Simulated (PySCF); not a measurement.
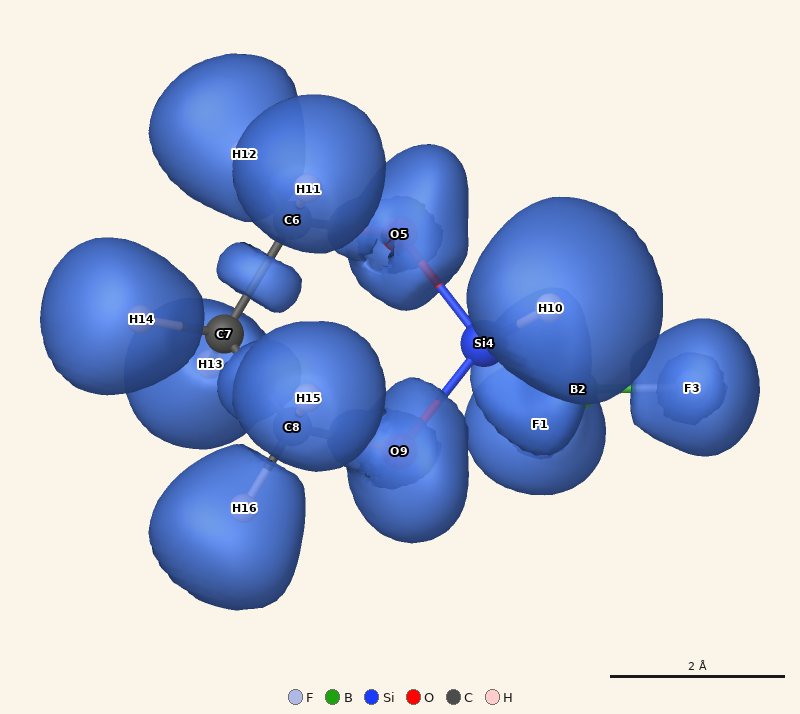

*C$_{3}$H$_{7}$BF$_{2}$O$_{2}$Si (SMILES FB(F)[SiH]1OCCCO1). Isosurface of the electron localisation function at 0.75 (blue), seen at a tilt. Only the valence region is drawn (cores and ρ < 0.01 e/Å³ removed).*

Geometry: GFN2-xTB.

Method: PBE0/pcSseg-1, SCF density, gas phase, non-relativistic (PySCF 2.14.0).

| atom | x (Å) | y (Å) | z (Å) |
| --- | --- | --- | --- |
| F | 3.1353 | 1.5564 | -0.7080 |
| B | 2.9311 | 0.4231 | -0.0718 |
| F | 4.0657 | -0.1318 | 0.3121 |
| Si | 1.2121 | -0.4346 | 0.3173 |
| O | 0.2698 | 0.5664 | 1.2118 |
| C | -1.1302 | 0.4867 | 1.1037 |
| C | -1.5831 | 0.4567 | -0.3521 |
| C | -1.0046 | -0.7551 | -1.0747 |
| O | 0.4018 | -0.7376 | -1.0760 |
| H | 1.2817 | -1.7173 | 1.0516 |
| H | -1.4806 | -0.4159 | 1.6186 |
| H | -1.5376 | 1.3642 | 1.6147 |
| H | -1.2226 | 1.3600 | -0.8466 |
| H | -2.6714 | 0.4289 | -0.3988 |
| H | -1.3532 | -1.6756 | -0.5911 |
| H | -1.3217 | -0.7656 | -2.1219 |

Q: Describe the localisation domains.

A: At this value the surface marks out one region between bonded B–Si atoms (shared pairs), two regions between bonded C–C atoms (shared pairs), seven regions around hydrogen nuclei, two regions on F in which the atom's valence shell and bonds are merged and two regions on O in which the atom's valence shell and bonds are merged.

Values along some short contacts:
B–F (1.32 Å): the ELF peaks at about 0.85 between the atoms, as expected for a polar covalent bond. C–O (1.41 Å): the ELF peaks at about 0.90 between the atoms; a polar covalent bond.

Time and hardware: the PBE0/pcSseg-1 NMR shielding run behind this (16 atoms in its input) took 65 s on one thread of Arm Neoverse N1, with a peak memory of 0.85 GiB. The host was shared, so the time is rough.
